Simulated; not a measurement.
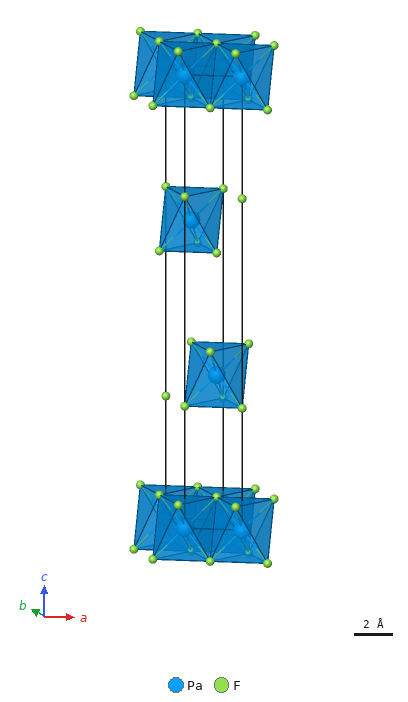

Fig. 1: The structure as given in the input (polyhedral view of the cell 3 times as large as that of the calculation, set on its symmetry axes, seen slightly off an axis; polyhedra are completed across the faces of the cell).

# Run report: PaF₂, geometry relaxation (part 1 of 2)

PaF₂ (R-3m, 3 atoms in the cell), computed with DFT LDA, scalar-relativistic, plane waves, PAW, spin-polarised.

The structure was built on a prototype by a generator; it need not be a known phase. It belongs to a series of runs on one base structure; here: volume 23.053 Å³/atom.

**What the program printed**
```
Warning: where an SCF of this run starts from atoms to list the orders of its open shells, Pa (site 0, from 0) starts with 1.24 μB on its 5f shell, in the place of the 0.09 μB that the deck gives it: an open f shell starts with all that it can hold by Hund's first rule. To start from spheres of the given moment, type scf.initial_density.shell_occupations: []
basis.fft_grid_basis auto: the FFT boxes are laid along the combinations [[1, 0, -1], [0, 1, -1], [0, 0, 1]] of the cell's own vectors, 3.120, 3.120 and 8.399 Å long. The dense box has 24×24×60 points. Along the cell's own vectors, as sized, it would have 60×60×60, 6.25 times as many. Of the 12 symmetry operations that the crystal satisfies within crystal.symmetry.tolerance (time reversal apart; of a slab, those that keep its plane) the dense box along the cell's own vectors carries 12, and the one as laid loses 8 of those. basis.fft_grid_basis: typed keeps the cell's own vectors: state it where this run's energies or levels are differenced outside the engine with another run's, or held beside a run that keeps those vectors.
Pa: projections on atomic orbitals take those of the free atom [Xe 4f14 5d10] 5f2 6s2 6p6 6d1 7s2, of charge +0.00 (hamiltonian.pseudopotentials.projection_atoms); the dataset's partial waves leave at most 6.5e-5 of an orbital's norm unspanned inside its sphere
band count auto-derived: 23 (N_el = 27.0; filled up to band 14; 18 by the electrons, moments and atoms)
Engine: dft, aarch64-unknown-linux-gnu
Pseudopotentials: kind: paw
Pseudopotential: Pa, paw, valence charge 13, recommended cutoff 420 eV (normal), Pa.paw
Pseudopotential: F, paw, valence charge 7, recommended cutoff 420 eV (normal), F.paw
Functional definition: SPW92
  exchange = slater_x
  correlation = pw_c
Crystal: 3 atoms, lattice volume = 69.158 Å³
Basis set: ecut = 420 eV, 1329 PW (Γ), FFT grids on a1−a3, a2−a3, a3
Bands: 23, of which v1, the nominal top of the filled ones, is band 14 counted from 1 (13 counted from 0)
Symmetry: 12 space group operations
Space group: R-3m (ITA 166), of the structure as read, at distance tolerance 4.1e-5 Å
Magnetic group: BNS 166.97 (UNI 1327), of the structure as read, at distance tolerance 4.1e-5 Å
k-points: 189 of 1728
Non-local potential: Pa, projectors of the file, l = 0: 3, l = 1: 2, l = 2: 2, l = 3: 3
Non-local potential: F, projectors of the file, l = 0: 2, l = 1: 2, l = 2: 1
PAW form: soft (Blöchl's): semilocal exchange-correlation on the pseudo side does not see the compensation charge
PAW frozen core: Pa, regenerated for the run's functional, and the local potential with it (the file was generated under x = pbe(κ = 0.804, μ = 0.2195149727645171), c = pbe(β = 0.06672455060314922))
PAW frozen core: F, regenerated for the run's functional, and the local potential with it (the file was generated under x = pbe(κ = 0.804, μ = 0.2195149727645171), c = pbe(β = 0.06672455060314922))
PAW one-centre angular grid: Pa, 590 points (default); XC on 64 Gauss nodes
PAW one-centre angular grid: F, 110 points (default); XC on 64 Gauss nodes
Initial density: superposition of atomic densities (chi_scale 0.1, normalization cell, long waves 10 % of neutral atoms (reshape's long-wave potential 1.10 eV rms, cloud 2.57 Å wide))
Starting moments: Σ|m| = 0.09 μB on 1 of 3 sites
Initial wavefunctions: pseudopotential atomic-orbital guess
Functional: x = slater, c = lda
SCF iter   1: F=—  HF=-14881.217646 eV  |F-HF|=—  |Δ(HF+E_count)|=         —  Δρ=1.45e-1 (↑1.33e-1 ↓1.45e-1)  dr2=8.01e1  dr2_m=7.46e-1  M=0.140 μB ∫|m|=0.174 μB  β_m=0.30  ethr=3.10e-3  ⟨swp⟩=7.6  Hψ=53592  notcnv=0  defer=40
Mixer restart at iter 1: flushing history
preconditioner: auto → none  [insulator: Δε(μ)=0.103 eV  Ē_g=13.071 eV  σ=0.050 eV  W_gap=0.65  n_scr=6 (ndim 8)  ℏωp=22.3 eV  f_vac=0.340  D(μ)=2.08/eV (n_scr^D=6)  ε∞_Penn≈3.9]
SCF iter   2: F=—  HF=-14871.769739 eV  |F-HF|=—  |Δ(HF+E_count)|=    9.45e0  Δρ=7.49e-2 (↑7.49e-2 ↓6.84e-2)  dr2=9.72e0  dr2_m=2.29e-1  M=0.325 μB ∫|m|=0.335 μB  β_m=0.27  ethr=3.10e-3  ⟨swp⟩=4.0  Hψ=30120  notcnv=0  defer=665
SCF iter   3: F=—  HF=-14869.220934 eV  |F-HF|=—  |Δ(HF+E_count)|=    2.55e0  Δρ=3.10e-2 (↑3.10e-2 ↓2.44e-2)  dr2=9.88e-1  dr2_m=1.88e-1  M=0.248 μB ∫|m|=0.264 μB  β_m=0.45  ethr=3.10e-3  ⟨swp⟩=2.9  Hψ=20254  notcnv=0  defer=864
SCF iter   4: F=—  HF=-14869.068688 eV  |F-HF|=—  |Δ(HF+E_count)|=   1.52e-1  Δρ=1.32e-2 (↑1.12e-2 ↓1.32e-2)  dr2=3.30e-1  dr2_m=2.81e-2  M=0.221 μB ∫|m|=0.235 μB  β_m=0.53  ethr=3.10e-3  ⟨swp⟩=2.0  Hψ=18783  notcnv=0  defer=1110
SCF iter   5: F=—  HF=-14869.009163 eV  |F-HF|=—  |Δ(HF+E_count)|=   5.95e-2  Δρ=3.57e-3 (↑2.61e-3 ↓3.57e-3)  dr2=2.26e-2  dr2_m=3.44e-3  M=0.202 μB ∫|m|=0.211 μB  β_m=0.59  ethr=1.22e-3  ⟨swp⟩=2.1  Hψ=14471  notcnv=0  defer=1032
SCF iter   6: F=—  HF=-14869.009093 eV  |F-HF|=—  |Δ(HF+E_count)|=   6.99e-5  Δρ=1.30e-3 (↑7.56e-4 ↓1.30e-3)  dr2=3.15e-3  dr2_m=2.77e-4  M=0.182 μB ∫|m|=0.189 μB  β_m=0.79  ethr=8.38e-5  ⟨swp⟩=2.4  Hψ=14009  notcnv=0  defer=1032
SCF iter   7: F=—  HF=-14869.010169 eV  |F-HF|=—  |Δ(HF+E_count)|=   1.08e-3  Δρ=3.38e-4 (↑2.41e-4 ↓3.38e-4)  dr2=6.93e-5  dr2_m=2.77e-5  M=0.157 μB ∫|m|=0.162 μB  β_m=0.83  ethr=1.17e-5  ⟨swp⟩=2.0  Hψ=15852  notcnv=0  defer=1028
SCF iter   8: F=—  HF=-14869.010486 eV  |F-HF|=—  |Δ(HF+E_count)|=   3.17e-4  Δρ=2.31e-4 (↑2.31e-4 ↓1.83e-4)  dr2=1.54e-4  dr2_m=1.19e-5  M=0.141 μB ∫|m|=0.145 μB  β_m=0.83  ethr=2.56e-7  ⟨swp⟩=2.9  Hψ=17068  notcnv=0  defer=1017
SCF iter   9: F=—  HF=-14869.010466 eV  |F-HF|=—  |Δ(HF+E_count)|=   1.90e-5  Δρ=2.12e-4 (↑2.12e-4 ↓1.62e-4)  dr2=1.38e-4  dr2_m=3.40e-6  M=0.127 μB ∫|m|=0.130 μB  β_m=0.87  ethr=2.56e-7  ⟨swp⟩=2.0  Hψ=13787  notcnv=0  defer=1009
SCF iter  10: F=—  HF=-14869.010442 eV  |F-HF|=—  |Δ(HF+E_count)|=   2.48e-5  Δρ=9.77e-5 (↑9.77e-5 ↓5.91e-5)  dr2=1.18e-5  dr2_m=1.87e-6  M=0.121 μB ∫|m|=0.124 μB  β_m=0.93  ethr=2.56e-7  ⟨swp⟩=2.1  Hψ=11621  notcnv=0  defer=1009
SCF iter  11: F=—  HF=-14869.010449 eV  |F-HF|=—  |Δ(HF+E_count)|=   7.83e-6  Δρ=4.24e-5 (↑4.24e-5 ↓1.92e-5)  dr2=8.62e-7  dr2_m=4.76e-7  M=0.116 μB ∫|m|=0.119 μB  β_m=0.97  ethr=4.39e-8  ⟨swp⟩=2.2  Hψ=12873  notcnv=0  defer=1009
SCF iter  12: F=—  HF=-14869.010455 eV  |F-HF|=—  |Δ(HF+E_count)|=   5.06e-6  Δρ=1.76e-5 (↑1.66e-5 ↓1.76e-5)  dr2=4.30e-7  dr2_m=1.37e-8  M=0.110 μB ∫|m|=0.113 μB  β_m=0.87  ethr=3.19e-9  ⟨swp⟩=3.1  Hψ=15749  notcnv=0  defer=1009
SCF iter  13: F=—  HF=-14869.010454 eV  |F-HF|=—  |Δ(HF+E_count)|=   1.65e-7  Δρ=1.03e-5 (↑1.03e-5 ↓4.85e-6)  dr2=4.77e-8  dr2_m=2.98e-8  M=0.109 μB ∫|m|=0.112 μB  β_m=0.80  ethr=1.59e-9  ⟨swp⟩=2.0  Hψ=13855  notcnv=0  defer=1009
iter 14 did not close the SCF: its close was put off for a magnetic moment that had not settled (scf_convergence_deferred on its scf_iter line)
SCF iter  14: F=-14869.010455 eV  HF=-14869.010455 eV  |F-HF|=1.84e-8  |Δ(HF+E_count)|=   1.39e-7  Δρ=2.79e-6 (↑2.57e-6 ↓2.79e-6)  dr2=2.30e-8  dr2_m=1.26e-10  M=0.108 μB ∫|m|=0.111 μB  β_m=0.81  ethr=1.77e-10  ⟨swp⟩=11.2  Hψ=58052  notcnv=0
SCF iter  15: F=-14869.010455 eV  HF=-14869.010455 eV  |F-HF|=1.86e-10  |Δ(HF+E_count)|=   4.47e-9  Δρ=4.15e-7 (↑2.61e-7 ↓4.15e-7)  dr2=2.22e-10  dr2_m=2.37e-11  M=0.107 μB ∫|m|=0.110 μB  ethr=8.51e-11  ⟨swp⟩=2.0  Hψ=25362  notcnv=0
SCF 1 converged in 15 iterations: F = -14869.010455 eV  dr2 = 2.22e-10
  greatest PAW one-centre occupation: 0.985 electrons in one spin orbital (limit 2), on the Pa atom at site 0 (counted from 0), in its partial waves of l = 0
relax step   1: F+E_penalty+E_count = -14869.01045452 eV  Δ(F+E_penalty+E_count) = +0.000e0 eV  max|allowed force component| = 2.843e-2 eV/Å  Δτ_max = 0.0000 Å  P = +0.170 GPa  Ω = 69.158 Å³  fix = [volume]  reactions: volume +0.170 GPa  (15 SCF iters, dr2 threshold 1.00e-7 eV, accepted)
Initial density: handed on by an earlier stage of this run
Starting moments: Σ|m| = 0.09 μB on 1 of 3 sites; this step starts from the density that it was given
Initial wavefunctions: those handed on with the density
iter 1 solved again at ethr=9.92e-7 eV; its pass at ethr=3.10e-3 eV (dr2=2.68e-4 eV) is discarded
SCF iter   1: F=—  HF=-14869.010517 eV  |F-HF|=—  |Δ(HF+E_count)|=         —  Δρ=4.35e-4 (↑4.35e-4 ↓4.26e-4)  dr2=2.80e-4  dr2_m=2.39e-6  M=0.110 μB ∫|m|=0.113 μB  β_m=0.65  ethr=9.92e-7  ⟨swp⟩=2.1  Hψ=41836  notcnv=0
preconditioner: auto → none  [metal: Δε(μ)=0.015 eV  Ē_g=14.314 eV  σ=0.050 eV  W_gap=0.16  n_scr=6 (ndim 8)  ℏωp=22.3 eV  f_vac=0.382  D(μ)=4.03/eV (n_scr^D=44)]
SCF iter   2: F=—  HF=-14869.010440 eV  |F-HF|=—  |Δ(HF+E_count)|=   7.67e-5  Δρ=2.37e-4 (↑2.20e-4 ↓2.37e-4)  dr2=1.45e-4  dr2_m=1.54e-6  M=0.111 μB ∫|m|=0.114 μB  β_m=0.39  ethr=9.92e-7  ⟨swp⟩=2.4  Hψ=13146  notcnv=0
SCF iter   3: F=—  HF=-14869.010410 eV  |F-HF|=—  |Δ(HF+E_count)|=   3.03e-5  Δρ=1.23e-4 (↑1.23e-4 ↓1.18e-4)  dr2=1.03e-5  dr2_m=1.48e-6  M=0.111 μB ∫|m|=0.114 μB  β_m=0.41  ethr=5.38e-7  ⟨swp⟩=2.2  Hψ=11913  notcnv=0
SCF iter   4: F=—  HF=-14869.010409 eV  |F-HF|=—  |Δ(HF+E_count)|=   9.23e-7  Δρ=6.44e-5 (↑5.99e-5 ↓6.44e-5)  dr2=5.97e-7  dr2_m=1.56e-6  M=0.112 μB ∫|m|=0.116 μB  β_m=0.70  ethr=3.81e-8  ⟨swp⟩=2.0  Hψ=12347  notcnv=0
SCF iter   5: F=—  HF=-14869.010411 eV  |F-HF|=—  |Δ(HF+E_count)|=   2.21e-6  Δρ=4.61e-5 (↑3.79e-5 ↓4.61e-5)  dr2=1.44e-7  dr2_m=1.08e-6  M=0.114 μB ∫|m|=0.117 μB  β_m=0.85  ethr=2.21e-9  ⟨swp⟩=2.2  Hψ=13159  notcnv=0
SCF iter   6: F=—  HF=-14869.010413 eV  |F-HF|=—  |Δ(HF+E_count)|=   1.55e-6  Δρ=3.25e-5 (↑3.25e-5 ↓2.88e-5)  dr2=1.63e-7  dr2_m=5.49e-7  M=0.118 μB ∫|m|=0.121 μB  β_m=0.69  ethr=5.34e-10  ⟨swp⟩=3.0  Hψ=15834  notcnv=0
SCF iter   7: F=—  HF=-14869.010413 eV  |F-HF|=—  |Δ(HF+E_count)|=   3.63e-9  Δρ=1.73e-5 (↑1.73e-5 ↓1.49e-5)  dr2=2.76e-8  dr2_m=1.54e-7  M=0.122 μB ∫|m|=0.125 μB  β_m=0.90  ethr=5.34e-10  ⟨swp⟩=2.0  Hψ=13839  notcnv=0
SCF iter   8: F=—  HF=-14869.010412 eV  |F-HF|=—  |Δ(HF+E_count)|=   3.21e-7  Δρ=8.68e-6 (↑6.15e-6 ↓8.68e-6)  dr2=1.33e-7  dr2_m=3.31e-9  M=0.126 μB ∫|m|=0.129 μB  β_m=0.95  ethr=1.02e-10  ⟨swp⟩=3.1  Hψ=16776  notcnv=0
SCF iter   9: F=—  HF=-14869.010413 eV  |F-HF|=—  |Δ(HF+E_count)|=   6.95e-7  Δρ=2.10e-6 (↑2.01e-6 ↓2.10e-6)  dr2=6.66e-9  dr2_m=2.69e-11  M=0.125 μB ∫|m|=0.129 μB  β_m=0.80  ethr=1.02e-10  ⟨swp⟩=3.3  Hψ=18165  notcnv=0
SCF iter  10: F=—  HF=-14869.010413 eV  |F-HF|=—  |Δ(HF+E_count)|=   1.79e-9  Δρ=1.05e-6 (↑1.05e-6 ↓8.26e-7)  dr2=2.88e-9  dr2_m=1.17e-11  M=0.125 μB ∫|m|=0.129 μB  β_m=0.74  ethr=2.47e-11  ⟨swp⟩=2.0  Hψ=13832  notcnv=0
SCF iter  11: F=-14869.010413 eV  HF=-14869.010413 eV  |F-HF|=7.22e-10  |Δ(HF+E_count)|=   1.05e-8  Δρ=5.93e-7 (↑5.93e-7 ↓5.16e-7)  dr2=7.84e-10  dr2_m=4.66e-12  M=0.125 μB ∫|m|=0.129 μB  ethr=1.06e-11  ⟨swp⟩=2.7  Hψ=29331  notcnv=0
SCF 2 converged in 11 iterations: F = -14869.010413 eV  dr2 = 7.84e-10
relax step   2: F+E_penalty+E_count = -14869.01041293 eV  Δ(F+E_penalty+E_count) = +4.159e-5 eV  max|allowed force component| = 4.057e-2 eV/Å  Δτ_max = 0.0059 Å  P = -0.153 GPa  Ω = 69.158 Å³  energy of the carried Pulay correction = +8.467e-15 eV  fix = [volume]  (11 SCF iters, dr2 threshold 5.05e-8 eV, rejected (line search))
iter 1 solved again at ethr=3.30e-7 eV; its pass at ethr=3.10e-3 eV (dr2=8.92e-5 eV) is discarded
```

The LDA fixed-volume relaxation behind this (3 atoms in its input) took 87 s of wall time on 4 threads of Arm Neoverse N1. Launch command: `dft run input.yaml --threads 4 --pin off --max-ram 4096MiB --backend cpu --events-out ev --progress --plain --runs-dir out`. The host was shared, and the program was a development build.
